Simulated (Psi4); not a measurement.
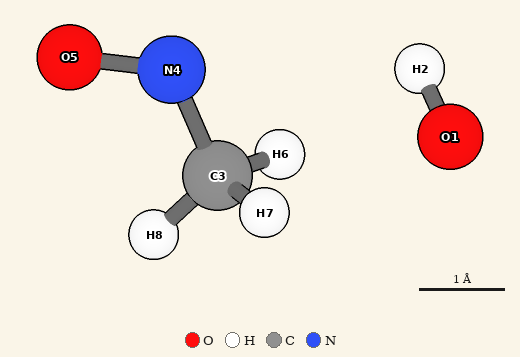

Fig. 1: The input geometry (ball-and-stick view, seen at a tilt; atoms are numbered from 1 in the order of the input).

Run report: CH4NO2 (charge −1), interaction calculation (part 1 of 2)

The run: interaction calculation of CH4NO2, charge −1, SMILES [OH-].CN=O. Method and program: SAPT0/jun-cc-pVDZ, RHF (Psi4 1.11).

## What the program printed
```
Psi4 1.11 release

   => Loading Basis Set <=

    Name: JUN-CC-PVDZ
    Role: ORBITAL
    Keyword: BASIS

   => Loading Basis Set <=

    Name: JUN-CC-PVDZ
    Role: ORBITAL
    Keyword: BASIS

  //>>>>>>>>>>>>>>>>>>>>>>>>>>>>>>>>>>>//
  //              Dimer HF             //
  //<<<<<<<<<<<<<<<<<<<<<<<<<<<<<<<<<<<//

   => Loading Basis Set <=

    Name: JUN-CC-PVDZ
    Role: ORBITAL
    Keyword: BASIS

         ---------------------------------------------------------
                                   SCF
                              RHF Reference
                        1 Threads,   1525 MiB Core
         ---------------------------------------------------------

  ==> Geometry <==

    Molecular point group: c1
    Full point group: C1

    Geometry (in Angstrom), charge = -1, multiplicity = 1:

       Center              X                  Y                   Z               Mass
    ------------   -----------------  -----------------  -----------------  -----------------
         O            0.411800000000    -0.131800000000     0.212500000000    15.994914619570
         H           -0.411800000000     0.131800000000    -0.212500000000     1.007825032230
         C            0.060340000000     2.535990000000     0.926350000000    12.000000000000
         N           -0.330270000000     3.132810000000    -0.322650000000    14.003074004430
         O           -0.676840000000     4.292200000000    -0.295590000000    15.994914619570
         H           -0.580290000000     1.664360000000     1.069150000000     1.007825032230
         H            1.076130000000     2.162110000000     0.789530000000     1.007825032230
         H            0.001010000000     3.214100000000     1.782410000000     1.007825032230

  Running in c1 symmetry.

  Rotational constants: A =      0.65911  B =      0.03137  C =      0.03030 [cm^-1]
  Rotational constants: A =  19759.55568  B =    940.49059  C =    908.24854 [MHz]
  Nuclear repulsion =  109.174566636663172

  Charge       = -1
  Multiplicity = 1
  Electrons    = 34
  Nalpha       = 17
  Nbeta        = 17

  ==> Algorithm <==

  SCF Algorithm Type is DF.
  DIIS enabled.
  MOM disabled.
  Fractional occupation disabled.
  Guess Type is SAD.
  Energy threshold   = 1.00e-08
  Density threshold  = 1.00e-08
  Integral threshold = 1.00e-12

  ==> Primary Basis <==

  Basis Set: JUN-CC-PVDZ
    Blend: JUN-CC-PVDZ
    Number of shells: 44
    Number of basis functions: 92
    Number of Cartesian functions: 96
    Spherical Harmonics?: true
    Max angular momentum: 2

   => Loading Basis Set <=

    Name: (JUN-CC-PVDZ AUX)
    Role: JKFIT
    Keyword: DF_BASIS_SCF

  ==> Integral Setup <==

  DFHelper Memory: AOs need 0.028 GiB; user supplied 1.118 GiB.
  SCF_SUBTYPE=INCORE selected. In-core MEM_DF algorithm will be used.
  Using in-core AOs.

  ==> MemDFJK: Density-Fitted J/K Matrices <==

    J tasked:                   Yes
    K tasked:                   Yes
    wK tasked:                   No
    Memory [MiB]:              1144
    Algorithm:                 Core
    Schwarz Cutoff:           1E-12
    Mask sparsity (%):       2.4575
    Fitting Condition:        1E-10

   => Auxiliary Basis Set <=

  Basis Set: (JUN-CC-PVDZ AUX)
    Blend: JUN-CC-PVDZ-JKFIT
    Number of shells: 144
    Number of basis functions: 408
    Number of Cartesian functions: 464
    Spherical Harmonics?: true
    Max angular momentum: 3

  Minimum eigenvalue in the overlap matrix is 8.2193149839E-04.
  Reciprocal condition number of the overlap matrix is 1.0971140218E-04.
    Using symmetric orthogonalization.

  ==> Pre-Iterations <==

  SCF Guess: Superposition of Atomic Densities via on-the-fly atomic UHF (no occupation information).

   -------------------------
    Irrep   Nso     Nmo
   -------------------------
     A         92      92
   -------------------------
    Total      92      92
   -------------------------

  ==> Iterations <==

                           Total Energy        Delta E     RMS |[F,P]|

   @DF-RHF iter SAD:  -242.84351280196495   -2.42844e+02   0.00000e+00
   @DF-RHF iter   1:  -243.99948644562988   -1.15597e+00   7.90656e-03 ADIIS/DIIS
   @DF-RHF iter   2:  -244.08857150186660   -8.90851e-02   6.91219e-03 ADIIS/DIIS
   @DF-RHF iter   3:  -244.25013624983723   -1.61565e-01   7.49998e-04 ADIIS/DIIS
   @DF-RHF iter   4:  -244.25343686336538   -3.30061e-03   2.12650e-04 ADIIS/DIIS
   @DF-RHF iter   5:  -244.25383595277759   -3.99089e-04   7.42903e-05 DIIS
   @DF-RHF iter   6:  -244.25388252304487   -4.65703e-05   3.11387e-05 DIIS
   @DF-RHF iter   7:  -244.25389007304923   -7.55000e-06   1.27378e-05 DIIS
   @DF-RHF iter   8:  -244.25389127404509   -1.20100e-06   2.80142e-06 DIIS
   @DF-RHF iter   9:  -244.25389136877831   -9.47332e-08   1.25614e-06 DIIS
   @DF-RHF iter  10:  -244.25389139052518   -2.17469e-08   6.24593e-07 DIIS
   @DF-RHF iter  11:  -244.25389140047082   -9.94564e-09   3.19882e-07 DIIS
   @DF-RHF iter  12:  -244.25389140493093   -4.46011e-09   1.88782e-07 DIIS
   @DF-RHF iter  13:  -244.25389140700608   -2.07515e-09   1.02677e-07 DIIS
   @DF-RHF iter  14:  -244.25389140759833   -5.92252e-10   2.98863e-08 DIIS
   @DF-RHF iter  15:  -244.25389140763050   -3.21734e-11   8.22094e-09 DIIS
  Energy and wave function converged.

  ==> Post-Iterations <==

    Orbital Energies [Eh]
    ---------------------

    Doubly Occupied:

       1A    -20.491575     2A    -20.215447     3A    -15.563822
       4A    -11.104927     5A     -1.378841     6A     -0.944704
       7A     -0.928276     8A     -0.705721     9A     -0.544995
      10A     -0.535450    11A     -0.491051    12A     -0.396435
      13A     -0.379187    14A     -0.275727    15A     -0.261367
      16A     -0.134266    17A     -0.130935

    Virtual:

      18A      0.199655    19A      0.210350    20A      0.214765
      21A      0.237595    22A      0.247416    23A      0.270485
      24A      0.314071    25A      0.328553    26A      0.364677
      27A      0.369320    28A      0.406931    29A      0.423746
      30A      0.443500    31A      0.452601    32A      0.469992
      33A      0.473090    34A      0.502614    35A      0.527286
      36A      0.571553    37A      0.576223    38A      0.604965
      39A      0.627190    40A      0.779717    41A      0.849789
      42A      0.960109    43A      0.992613    44A      1.055126
      45A      1.081066    46A      1.201815    47A      1.241014
      48A      1.259481    49A      1.295634    50A      1.301123
      51A      1.372881    52A      1.406654    53A      1.508061
      54A      1.561803    55A      1.586175    56A      1.641804
      57A      1.656473    58A      1.692292    59A      1.726461
      60A      1.821628    61A      1.851984    62A      1.879758
      63A      1.959131    64A      1.969465    65A      1.987754
      66A      2.034623    67A      2.112530    68A      2.169958
      69A      2.189787    70A      2.325825    71A      2.333656
      72A      2.439515    73A      2.473380    74A      2.497405
      75A      2.724113    76A      2.734698    77A      2.806065
      78A      2.827829    79A      2.915709    80A      2.950411
      81A      2.982069    82A      3.110113    83A      3.147638
      84A      3.193359    85A      3.335665    86A      3.377065
      87A      3.641128    88A      3.650970    89A      3.657808
      90A      3.772814    91A      4.108322    92A      4.418903

    Final Occupation by Irrep:
              A
    DOCC [    17 ]
    NA   [    17 ]
    NB   [    17 ]

  @DF-RHF Final Energy:  -244.25389140763050

   => Energetics <=

    Nuclear Repulsion Energy =            109.1745666366631724
    One-Electron Energy =                -557.8914652364247786
    Two-Electron Energy =                 204.4630071921311298
    Total Energy =                       -244.2538914076305048

Computation Completed

Properties will be evaluated at   0.000000,   0.000000,   0.000000 [a0]

Properties computed using the SCF density matrix

 Multipole Moments:

 ------------------------------------------------------------------------------------
     Multipole            Electronic (a.u.)      Nuclear  (a.u.)        Total (a.u.)
 ------------------------------------------------------------------------------------

 L = 1.  Multiply by 2.5417464519 to convert [e a0] to [Debye]
 Dipole X            :          6.9015350           -7.5307854           -0.6292504
 Dipole Y            :       -147.6552338          146.6449772           -1.0102566
 Dipole Z            :        -11.2682506           11.4582032            0.1899526
 Magnitude           :                                                    1.2052619

 ------------------------------------------------------------------------------------

	total time  =          1 seconds =       0.02 minutes

  //>>>>>>>>>>>>>>>>>>>>>>>>>>>>>>>>>>>//
  //            Monomer A HF           //
  //<<<<<<<<<<<<<<<<<<<<<<<<<<<<<<<<<<<//

  ==> Geometry <==

    Molecular point group: c1
    Full point group: C1

    Geometry (in Angstrom), charge = -1, multiplicity = 1:

       Center              X                  Y                   Z               Mass
    ------------   -----------------  -----------------  -----------------  -----------------
         O            0.411800000000    -0.131800000000     0.212500000000    15.994914619570
         H           -0.411800000000     0.131800000000    -0.212500000000     1.007825032230
      Gh(C)           0.060340000000     2.535990000000     0.926350000000    12.000000000000
      Gh(N)          -0.330270000000     3.132810000000    -0.322650000000    14.003074004430
      Gh(O)          -0.676840000000     4.292200000000    -0.295590000000    15.994914619570
      Gh(H)          -0.580290000000     1.664360000000     1.069150000000     1.007825032230
      Gh(H)           1.076130000000     2.162110000000     0.789530000000     1.007825032230
      Gh(H)           0.001010000000     3.214100000000     1.782410000000     1.007825032230

  Running in c1 symmetry.

  Rotational constants: A =      0.65911  B =      0.03137  C =      0.03030 [cm^-1]
  Rotational constants: A =  19759.55568  B =    940.49059  C =    908.24854 [MHz]
  Nuclear repulsion =    4.393567039872163

  Charge       = -1
  Multiplicity = 1
  Electrons    = 10
  Nalpha       = 5
  Nbeta        = 5

  ==> Iterations <==

                           Total Energy        Delta E     RMS |[F,P]|

   @DF-RHF iter SAD:   -74.66651135659228   -7.46665e+01   0.00000e+00
   @DF-RHF iter   1:   -75.19820629343147   -5.31695e-01   7.11310e-03 ADIIS/DIIS
   @DF-RHF iter   2:   -75.18409368734555    1.41126e-02   7.62170e-03 ADIIS/DIIS
   @DF-RHF iter   3:   -75.39282711890677   -2.08733e-01   3.38002e-04 ADIIS/DIIS
   @DF-RHF iter   4:   -75.39359788367480   -7.70765e-04   8.04725e-05 DIIS
   @DF-RHF iter   5:   -75.39367336841107   -7.54847e-05   1.95914e-05 DIIS
   @DF-RHF iter   6:   -75.39368058890234   -7.22049e-06   6.80024e-06 DIIS
   @DF-RHF iter   7:   -75.39368164320803   -1.05431e-06   1.72923e-06 DIIS
   @DF-RHF iter   8:   -75.39368170270320   -5.94952e-08   4.70556e-07 DIIS
   @DF-RHF iter   9:   -75.39368170640468   -3.70147e-09   1.14477e-07 DIIS
   @DF-RHF iter  10:   -75.39368170671139   -3.06713e-10   2.43848e-08 DIIS
   @DF-RHF iter  11:   -75.39368170672664   -1.52482e-11   5.33668e-09 DIIS
  Energy and wave function converged.

  ==> Post-Iterations <==

    Final Occupation by Irrep:
              A
    DOCC [     5 ]
    NA   [     5 ]
    NB   [     5 ]

  @DF-RHF Final Energy:   -75.39368170672664

   => Energetics <=

    Nuclear Repulsion Energy =              4.3935670398721633
    One-Electron Energy =                -116.4261390879811415
    Two-Electron Energy =                  36.6388903413823499
    Total Energy =                        -75.3936817067266247

Computation Completed

Properties will be evaluated at   0.000000,   0.000000,   0.000000 [a0]

Properties computed using the SCF density matrix

 Multipole Moments:

 ------------------------------------------------------------------------------------
     Multipole            Electronic (a.u.)      Nuclear  (a.u.)        Total (a.u.)
 ------------------------------------------------------------------------------------

 L = 1.  Multiply by 2.5417464519 to convert [e a0] to [Debye]
 Dipole X            :         -6.6309198            5.4473245           -1.1835952
 Dipole Y            :          2.0962140           -1.7434613            0.3527527
 Dipole Z            :         -3.4261287            2.8109676           -0.6151611
 Magnitude           :                                                    1.3797664

 ------------------------------------------------------------------------------------

	total time  =          1 seconds =       0.02 minutes
```

The Psi4 run behind this (8 atoms in its input) took 5.1 s on one thread of Intel Xeon at 2.6 GHz (Ice Lake). Command: `psi4 input.in input.out -n 1`. The host was shared with other jobs, which can slow a run.
